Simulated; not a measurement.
# H-terminated Si(111) with 3 oxygen atoms in back bonds of a 2×2 cell: bands and core levels, part 3 of 3

What would XPS and angle-resolved spectra of H-terminated Si(111) with 3 oxygen atoms in back bonds of a 2×2 cell look like?

DFT, PBE, plane-wave PAW, default files, scalar-relativistic.

So far, gap on the k-mesh (eV): step 2 (layer-resolved bands, DOS and potential) 1.09.

## (3) Core holes

XPS shifts tell sites apart. Each chosen atom gets a core hole in a self-consistent pass of its own.

input.yaml

```yaml
crystal:
  lattice:
    - [7.6791796437, 0.0, 0.0]
    - [3.8395898218, 6.6503646517, 0.0]
    - [0.0, 0.0, 24.7837769138]
  atoms:
    - { symbol: H, position: [0.0, 0.0, 0.7425732406] }
    - { symbol: H, position: [0.4890101088, 0.0219797824, 0.6825574827] }
    - { symbol: H, position: [0.0219797824, 0.4890101088, 0.6825574827] }
    - { symbol: H, position: [0.4890101088, 0.4890101088, 0.6825574827] }
    - { symbol: Si_h, position: [0.0, 0.0, 0.6831088325] }
    - { symbol: O, position: [0.8885241368, 0.2229517264, 0.6579249871] }
    - { symbol: O, position: [0.8885241368, 0.8885241368, 0.6579249871] }
    - { symbol: O_h, position: [0.2229517264, 0.8885241368, 0.6579249871] }
    - { symbol: Si, position: [0.4944041154, 0.0111917692, 0.6221417328] }
    - { symbol: Si, position: [0.0111917692, 0.4944041154, 0.6221417328] }
    - { symbol: Si_h, position: [0.4944041154, 0.4944041154, 0.6221417328] }
    - { symbol: Si_h, position: [0.8250182955, 0.349963409, 0.599403937] }
    - { symbol: Si, position: [0.3333333333, 0.3333333333, 0.5877055722] }
    - { symbol: Si, position: [0.8250182955, 0.8250182955, 0.599403937] }
    - { symbol: Si, position: [0.349963409, 0.8250182955, 0.599403937] }
    - { symbol: Si, position: [0.838473632, 0.3230527359, 0.5024622217] }
    - { symbol: Si, position: [0.3333333333, 0.3333333333, 0.4948936811] }
    - { symbol: Si, position: [0.838473632, 0.838473632, 0.5024622217] }
    - { symbol: Si, position: [0.3230527359, 0.838473632, 0.5024622217] }
    - { symbol: Si_h, position: [0.1654037751, 0.1654037751, 0.4670663698] }
    - { symbol: Si, position: [0.6691924499, 0.1654037751, 0.4670663698] }
    - { symbol: Si, position: [0.1654037751, 0.6691924499, 0.4670663698] }
    - { symbol: Si, position: [0.6666666667, 0.6666666667, 0.4726268386] }
    - { symbol: Si, position: [0.1666666667, 0.1666666667, 0.37297596] }
    - { symbol: Si, position: [0.6666666667, 0.1666666667, 0.37297596] }
    - { symbol: Si, position: [0.1666666667, 0.6666666667, 0.37297596] }
    - { symbol: Si, position: [0.6666666667, 0.6666666667, 0.37297596] }
    - { symbol: Si, position: [0.0, 0.0, 0.34135233] }
    - { symbol: Si, position: [0.5, 0.0, 0.34135233] }
    - { symbol: Si, position: [0.0, 0.5, 0.34135233] }
    - { symbol: Si, position: [0.5, 0.5, 0.34135233] }
    - { symbol: H, position: [0.0, 0.0, 0.282442826] }
    - { symbol: H, position: [0.5, 0.0, 0.282442826] }
    - { symbol: H, position: [0.0, 0.5, 0.282442826] }
    - { symbol: H, position: [0.5, 0.5, 0.282442826] }
kpoints:
  mp_grid: { grid: [3, 3, 1] }
scf:
  occupations: { method: fermi_dirac, width: 0.02 }
  n_extra_bands: 25
hamiltonian:
  xc: pbe
  pseudopotentials: { kind: paw }
output:
  forces: true
  write_potential: true
  volumetric_format: []
  core_levels:
    shells: { Si_h: "2p", O_h: "1s" }
    counted_from: conduction_bottom
    add_spin: false
efield:
  axis: 3
  dipole_correction: true
```

Launch:

```sh
> dft run input.yaml --threads 4 --pin off --max-ram 8192MiB --backend cpu --events-out ev --progress --plain --runs-dir out
```

Numbers of over 12 decimals in the logs are rounded to 6 here.

What it wrote:

```text
[...]
Crystal: 35 atoms, lattice volume = 1265.691 Å³
Basis set: ecut = 420 eV, 24701 PW (Γ), exchange–correlation on 108×108×360 points (8 copies of the dense FFT grid, shifted against one another)
Bands: 86, of which v1, the nominal top of the filled ones, is band 61 counted from 1 (60 counted from 0)
Symmetry: 1 space group operations
[...]
k-points: 5 of 9 (time reversal used)
[...]
SCF iter   1: F=—  HF=-17088.409154 eV  |F-HF|=—  |Δ(HF+E_count)|=         —  Δρ=2.54e-3  dr2=4.53e-1  ethr=1.77e-3  p=-0.060 e·Å  D=-8.62e-3 V/Å  ΔV_dip=0.21 eV  dr2_dipole=2.15e-3  V_vac-E_F(+/−)=4.16/3.95 eV  ⟨swp⟩=7.8  Hψ=2284  notcnv=0  defer=44
[...]
SCF iter   9: F=-17088.341549 eV  HF=-17088.341549 eV  |F-HF|=2.41e-8  |Δ(HF+E_count)|=   2.78e-7  Δρ=1.32e-6  dr2=2.93e-8  ethr=8.20e-11  p=-0.069 e·Å  D=-9.93e-3 V/Å  ΔV_dip=0.25 eV  dr2_dipole=5.90e-10  V_vac-E_F(+/−)=4.47/4.22 eV  ⟨swp⟩=25.0  Hψ=4535  notcnv=0
SCF 1 converged in 9 iterations: F = -17088.341549 eV  dr2 = 2.93e-8
[...]
── core hole 1/5: 2p of Si_h 4 ──
── 2p of Si_h 4: 101.949 eV over the cell without the hole, in 21 iterations ──
── core hole 2/5: 1s of O_h 7 ──
── 1s of O_h 7: 530.675 eV over the cell without the hole, in 21 iterations ──
── core hole 3/5: 2p of Si_h 10 ──
── 2p of Si_h 10: 99.512 eV over the cell without the hole, in 13 iterations ──
── core hole 4/5: 2p of Si_h 11 ──
── 2p of Si_h 11: 100.185 eV over the cell without the hole, in 20 iterations ──
── core hole 5/5: 2p of Si_h 19 ──
── 2p of Si_h 19: 99.864 eV over the cell without the hole, in 14 iterations ──
SCF converged after 9 iterations
Free energy (F): -17088.341549 eV
[...]
Internal energy: -17088.341549 eV  (E = F + TS)
E sigma→0 (E₀):  -17088.341549 eV
Fermi energy:    0.068525 eV
Dipole field:    D = -0.009920 V/Å  (p = -0.069384 e·Å, saw-weighted, corrected)
Work function:   Φ+ = 4.4685 eV   Φ− = 4.2227 eV
[...]
--- Forces (eV/Å), atoms counted from 1 ---
  atom   1  H        0.00000025     0.00000139     0.00546214
  atom   2  H       -0.00000006     0.00249829    -0.00528223
  atom   3  H        0.00216350    -0.00124917    -0.00528230
  atom   4  H       -0.00216352    -0.00124913    -0.00528211
  atom   5  Si_h     0.00000161    -0.00001025    -0.01670144
  atom   6  O        0.00000036    -0.00327841     0.00564502
  atom   7  O        0.00284232     0.00164213     0.00565044
  atom   8  O_h     -0.00284406     0.00164366     0.00565025
  atom   9  Si       0.00000002     0.00217158     0.00640765
  atom  10  Si       0.00188064    -0.00108587     0.00640766
  atom  11  Si_h    -0.00188071    -0.00108598     0.00640770
  atom  12  Si_h     0.00000016     0.00270419    -0.00200423
  atom  13  Si      -0.00000007     0.00000019    -0.00170912
  atom  14  Si      -0.00234033    -0.00135160    -0.00200296
  atom  15  Si       0.00234006    -0.00135122    -0.00200141
  atom  16  Si      -0.00000009     0.00245108     0.00153655
  atom  17  Si       0.00000010    -0.00000012     0.00487938
  atom  18  Si      -0.00212275    -0.00122541     0.00153648
  atom  19  Si       0.00212263    -0.00122544     0.00153631
  atom  20  Si_h     0.00325481     0.00187909    -0.00009274
  atom  21  Si      -0.00325483     0.00187922    -0.00009271
  atom  22  Si       0.00000008    -0.00375827    -0.00009277
  atom  23  Si      -0.00000003     0.00000003    -0.00120348
  atom  24  Si      -0.10778532    -0.06223004    -0.29671946
  atom  25  Si       0.10778529    -0.06222978    -0.29671922
  atom  26  Si       0.00000015     0.12445958    -0.29671936
  atom  27  Si      -0.00000014    -0.00000010     0.53493629
  atom  28  Si       0.00000019     0.00000012     0.72947590
  atom  29  Si      -0.00000014     0.08800044     0.90818036
  atom  30  Si       0.07621056    -0.04400019     0.90818038
  atom  31  Si      -0.07621055    -0.04400008     0.90818053
  atom  32  H        0.00000010     0.00000006    -0.78765271
  atom  33  H       -0.00000004    -0.04365674    -0.77351694
  atom  34  H       -0.03780782     0.02182831    -0.77351692
  atom  35  H        0.03780783     0.02182835    -0.77351684
  max |Σ_I F_I| component: 3.59e-5 eV/Å
--- Band table (eV; the first three rows and the last of 5) ---
  k-point 0: bands = [... 57 lower, -0.8408, -0.7752, -0.4809, -0.4809, 0.6044, 0.6903, 0.9176, 0.9176, ... 21 higher]
  k-point 1: bands = [... 57 lower, -1.2563, -1.1767, -1.0741, -0.7887, 0.8284, 1.0725, 1.3596, 1.7765, ... 21 higher]
  k-point 2: bands = [... 57 lower, -1.2563, -1.1767, -1.0741, -0.7887, 0.8284, 1.0725, 1.3596, 1.7765, ... 21 higher]
  k-point 4: bands = [... 57 lower, -1.7413, -1.4727, -1.2943, -1.1437, 1.3544, 1.4052, 1.7019, 2.3174, ... 21 higher]
--- Core levels from the conduction bottom, as differences alone (as output.core_levels.counted_from types it; a hole's nearest image at 7.7 Å) ---
  the holes have no spin, as output.core_levels.add_spin types it
  atom         alike  shell      binding/eV   shift/eV difference/eV images/eV   SCF
  Si_h 4           1     2p               –     +0.000       101.949         –    21
  O_h 7            1     1s               –     +0.000       530.675         –    21
  Si_h 10          1     2p               –     -2.437        99.512         –    13
  Si_h 11          1     2p               –     -1.764       100.185         –    20
  Si_h 19          1     2p               –     -2.084        99.864         –    14
  the dataset of Si_h with a 2p hole: scattering error 0.000 eV (0.000 eV in the local channel); free atom: scalar-relativistic, large and small components
  the two lines of Si_h's 2p: 2p1/2 +0.408 eV and 2p3/2 -0.204 eV off its levels, 1 : 2 in strength
  the dataset of O_h with a 1s hole: scattering error 0.001 eV (0.001 eV in the local channel); free atom: scalar-relativistic, large and small components
```

Wall time 2.2 min (4 threads of Intel Xeon at 2.80GHz (Skylake/Cascade Lake), shared host); peak memory 2.6 GiB.

This step gave:

| Quantity | Value |
| --- | --- |
| symmetry operations | 1 |

Each level is the free energy with the hole less that without it. The electron stays in the lowest empty state, so these are excitation energies, not binding energies. The hole's nearest image is 7.7 Å away, and the holes carry no spin, so absolute levels are rough.

```csv
atom,region,shell,level (eV),shift (eV),"potential at nucleus, shift (V)",j lines (eV),doubts
Si5,layer 1,2p,101.95,+2.08,+1.05,102.36 / 101.74,-
O8,adsorbate,1s,530.68,-,+0.00,-,-
Si11,layer 1,2p,99.51,-0.35,-0.75,99.92 / 99.31,-
Si12,layer 2,2p,100.19,+0.32,+0.54,100.59 / 99.98,-
Si20,middle,2p,99.86,+0.00,+0.00,100.27 / 99.66,-
```

Levels of p, d and f shells are means over their two j lines, weighted by degeneracy; the splitting comes from the atom's own solve. Shifts count from the last listed atom of each element. With the electron kept in the cell, its attraction to the hole differs by site and enters these shifts. A higher potential at the nucleus binds core electrons more tightly, so that column is a rough initial-state shift.

The Si 2p lines of the listed atoms alone (other atoms of the cell aren't counted), as Gaussians 0.8 eV wide, no depth weighting. Intensity against Si 2p level; read off at these points:

| Si 2p level (eV) | intensity (%) |
| --- | --- |
| 98.00 | 0.0219 |
| 98.50 | 2.21 |
| 99.00 | 29.8 |
| 99.50 | 84.3 |
| 99.83 | 100.0 |
| 100.00 | 94.9 |
| 100.50 | 48.0 |
| 101.00 | 14.1 |
| 101.50 | 28.5 |
| 101.83 | 39.5 |
| 102.00 | 36.8 |
| 102.50 | 19.1 |
| 103.00 | 2.98 |
| 103.50 | 0.0616 |

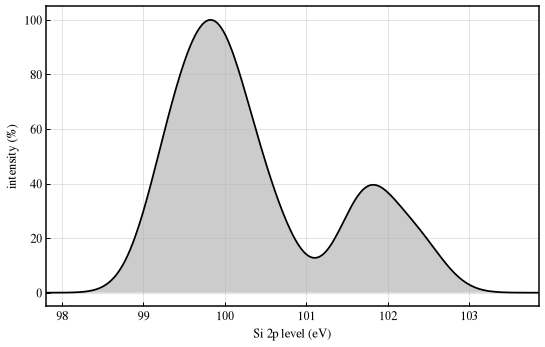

Intensity against Si 2p level.

## (4) Without the dipole correction

Leaving out the dipole correction shows the spurious field between unlike faces.

Changes to input.yaml since step 3:

```diff
@@ -10,10 +10,10 @@
     - { symbol: H, position: [0.4890101088, 0.4890101088, 0.6825574827] }
-    - { symbol: Si_h, position: [0.0, 0.0, 0.6831088325] }
+    - { symbol: Si, position: [0.0, 0.0, 0.6831088325] }
     - { symbol: O, position: [0.8885241368, 0.2229517264, 0.6579249871] }
     - { symbol: O, position: [0.8885241368, 0.8885241368, 0.6579249871] }
-    - { symbol: O_h, position: [0.2229517264, 0.8885241368, 0.6579249871] }
+    - { symbol: O, position: [0.2229517264, 0.8885241368, 0.6579249871] }
     - { symbol: Si, position: [0.4944041154, 0.0111917692, 0.6221417328] }
     - { symbol: Si, position: [0.0111917692, 0.4944041154, 0.6221417328] }
-    - { symbol: Si_h, position: [0.4944041154, 0.4944041154, 0.6221417328] }
-    - { symbol: Si_h, position: [0.8250182955, 0.349963409, 0.599403937] }
+    - { symbol: Si, position: [0.4944041154, 0.4944041154, 0.6221417328] }
+    - { symbol: Si, position: [0.8250182955, 0.349963409, 0.599403937] }
     - { symbol: Si, position: [0.3333333333, 0.3333333333, 0.5877055722] }
@@ -25,3 +25,3 @@
     - { symbol: Si, position: [0.3230527359, 0.838473632, 0.5024622217] }
-    - { symbol: Si_h, position: [0.1654037751, 0.1654037751, 0.4670663698] }
+    - { symbol: Si, position: [0.1654037751, 0.1654037751, 0.4670663698] }
     - { symbol: Si, position: [0.6691924499, 0.1654037751, 0.4670663698] }
@@ -45,3 +45,3 @@
   occupations: { method: fermi_dirac, width: 0.02 }
-  n_extra_bands: 25
+  n_extra_bands: 38
 hamiltonian:
@@ -53,8 +53,13 @@
   volumetric_format: []
-  core_levels:
-    shells: { Si_h: "2p", O_h: "1s" }
-    counted_from: conduction_bottom
-    add_spin: false
-efield:
-  axis: 3
-  dipole_correction: true
+  dos:
+    projected:
+      site_lists:
+        adsorbate: [0, 5, 6, 7, 1, 2, 3]
+        layer_1: [4, 8, 9, 10]
+        layer_2: [11, 12, 13, 14]
+        layer_3: [15, 16, 17, 18]
+        middle: [19, 20, 21, 22]
+        other_layers: [23, 24, 25, 26, 27, 28, 29, 30, 31, 32, 33, 34]
+    de: 0.05
+    e_range: [-30, 12]
+    method: { smearing: { sigma: 0.12, scheme: gaussian } }
```

What it wrote:

```text
[...]
Crystal: 35 atoms, lattice volume = 1265.691 Å³
Basis set: ecut = 420 eV, 24701 PW (Γ), exchange–correlation on 108×108×360 points (8 copies of the dense FFT grid, shifted against one another)
Bands: 99, of which v1, the nominal top of the filled ones, is band 61 counted from 1 (60 counted from 0)
Symmetry: 6 space group operations
[...]
k-points: 3 of 9 (time reversal used)
[...]
SCF iter   1: F=—  HF=-17088.412613 eV  |F-HF|=—  |Δ(HF+E_count)|=         —  Δρ=2.54e-3  dr2=4.63e-1  ethr=1.77e-3  ⟨swp⟩=8.3  Hψ=1639  notcnv=0  defer=40
[...]
SCF iter   9: F=-17088.342117 eV  HF=-17088.342117 eV  |F-HF|=3.42e-8  |Δ(HF+E_count)|=   5.06e-7  Δρ=1.41e-6  dr2=3.26e-8  ethr=8.20e-11  ⟨swp⟩=26.7  Hψ=3297  notcnv=0
SCF 1 converged in 9 iterations: F = -17088.342117 eV  dr2 = 3.26e-8
[...]
SCF converged after 9 iterations
Free energy (F): -17088.342117 eV
[...]
Internal energy: -17088.342117 eV  (E = F + TS)
E sigma→0 (E₀):  -17088.342117 eV
Fermi energy:    0.074761 eV
[...]
--- Forces (eV/Å), atoms counted from 1 ---
  atom   1  H      0.00000000    -0.00000000     0.00795985
  atom   2  H     -0.00000000     0.00251034    -0.00366301
  atom   3  H      0.00217402    -0.00125517    -0.00366301
  atom   4  H     -0.00217402    -0.00125517    -0.00366301
  atom   5  Si    -0.00000000    -0.00000000    -0.03418617
  atom   6  O      0.00000000    -0.00797184     0.01519508
  atom   7  O      0.00690381     0.00398592     0.01519508
  atom   8  O     -0.00690381     0.00398592     0.01519508
  atom   9  Si    -0.00000000     0.00183134     0.00474064
  atom  10  Si     0.00158599    -0.00091567     0.00474064
  atom  11  Si    -0.00158599    -0.00091567     0.00474064
  atom  12  Si    -0.00000000     0.00443265    -0.00712375
  atom  13  Si     0.00000000     0.00000000    -0.00182410
  atom  14  Si    -0.00383879    -0.00221632    -0.00712375
  atom  15  Si     0.00383879    -0.00221632    -0.00712375
  atom  16  Si    -0.00000000     0.00226711     0.00208426
  atom  17  Si    -0.00000000    -0.00000000     0.00506573
  atom  18  Si    -0.00196338    -0.00113356     0.00208426
  atom  19  Si     0.00196338    -0.00113356     0.00208426
  atom  20  Si     0.00331440     0.00191357    -0.00018462
  atom  21  Si    -0.00331440     0.00191357    -0.00018462
  atom  22  Si     0.00000000    -0.00382714    -0.00018462
  atom  23  Si     0.00000000     0.00000000    -0.00048452
  atom  24  Si    -0.10790889    -0.06230123    -0.29685425
  atom  25  Si     0.10790889    -0.06230123    -0.29685425
  atom  26  Si    -0.00000000     0.12460246    -0.29685425
  atom  27  Si     0.00000000    -0.00000000     0.53386150
  atom  28  Si     0.00000000     0.00000000     0.72769828
  atom  29  Si    -0.00000000     0.08820625     0.90669211
  atom  30  Si     0.07638886    -0.04410313     0.90669211
  atom  31  Si    -0.07638886    -0.04410313     0.90669211
  atom  32  H     -0.00000000     0.00000000    -0.78571026
  atom  33  H      0.00000000    -0.04374465    -0.77169648
  atom  34  H     -0.03788398     0.02187233    -0.77169648
  atom  35  H      0.03788398     0.02187233    -0.77169648
  max |Σ_I F_I| component: 4.97e-5 eV/Å
--- Band table (eV) ---
  k-point 0: bands = [... 57 lower, -0.8368, -0.7737, -0.4734, -0.4734, 0.6094, 0.6958, 0.9251, 0.9251, ... 34 higher]
  k-point 1: bands = [... 57 lower, -1.2525, -1.1727, -1.0695, -0.7835, 0.8331, 1.0785, 1.3647, 1.7844, ... 34 higher]
  k-point 2: bands = [... 57 lower, -1.7357, -1.4705, -1.2902, -1.1394, 1.3580, 1.4100, 1.7062, 2.3236, ... 34 higher]
```

It took 13 s on 4 threads; peak memory 2 GiB.

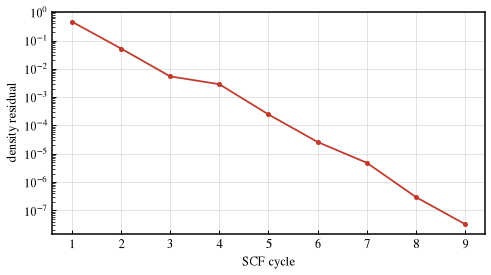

Residual by cycle in this run.

The run finished; it serves as a test, and its numbers are not taken as the result.

## (5) What came out

* ionisation potential: 5.02 eV (upper face; lower face 4.77 eV)
* electron affinity (Kohn–Sham): 3.93 eV (slab's lowest empty level against the upper vacuum)
* Si core shifts among the listed atoms, from the last listed one: -0.35 to +2.08 eV

In words: The valence top of H-terminated Si(111) with 3 oxygen atoms in back bonds of a 2×2 cell lies 5.02 eV (upper face; lower face 4.77 eV) below the vacuum and the lowest empty level 3.93 eV below the vacuum of the upper face. Only the strongest levels a point were stored, too few to count surface states. The upper face's value lies 0.25 eV above that of the hydrogen-covered lower face; the difference is the dipole step of the groups. Core shifts: Si -0.35 to +2.08 eV. Among the sites run, the most bound Si 2p level is that of Si5 (layer 1), bonded to 3 O and 1 H; the least bound, 2.44 eV shallower, that of Si11 (layer 1), bonded to 3 Si and 1 H. That is the order that electronegative neighbours give as a rule, though screening of the hole enters too. These are excitation energies with the electron kept in the cell, so its attraction to the hole, which differs by site, enters the order. At 21.2 eV the valence spectrum has its highest listed peaks within 10.8 eV at 1.2 eV (O 2p), 3.9 eV (O 2p), 5.3 eV (O 2p) and 7.3 eV (O 2p). At 1486.7 eV the valence spectrum has its highest listed peaks within 13 eV at 2.4 eV (Si 3p), 3.7 eV (mixed, Si 3s leading), 6.4 eV (Si 3s), 7.4 eV (Si 3s) and 9.3 eV (Si 3s), and the deeper O 2s line at 19.8 eV is higher still. The shell named is the one with most of the intensity, cross sections included, not always the one with most states there. In the main run, from 1486.7 eV towards hard X-rays the Si 3s share grows by 20 points, as its cross section falls more slowly with photon energy than those of the shells it gains on. The spectra rest on a 3×3×1 mesh, so closely spaced maxima can be ripples of the mesh. The slab's own atoms span 8.5 Å, so bulk bands appear as a few quantum-well levels, and states of the two faces can mix. The affinity uses the Kohn–Sham gap, which is too small, so the true affinity is lower and the true ionisation potential usually higher.

[Logs are printed without paths, hosts, clocks, repeated set-up lines and the standing remarks that a program may print on its own settings, such as how far it seeks lower states.]

[Hosts, paths, dates, database ids (printed as entryN), source tags and the programs' standing remarks are cut or masked in the printed files.]

[Maps of the electrostatic potential energy from the program leave out the sawtooth potential of an applied field or a dipole correction, so their vacuum need not be flat; work functions include it.]
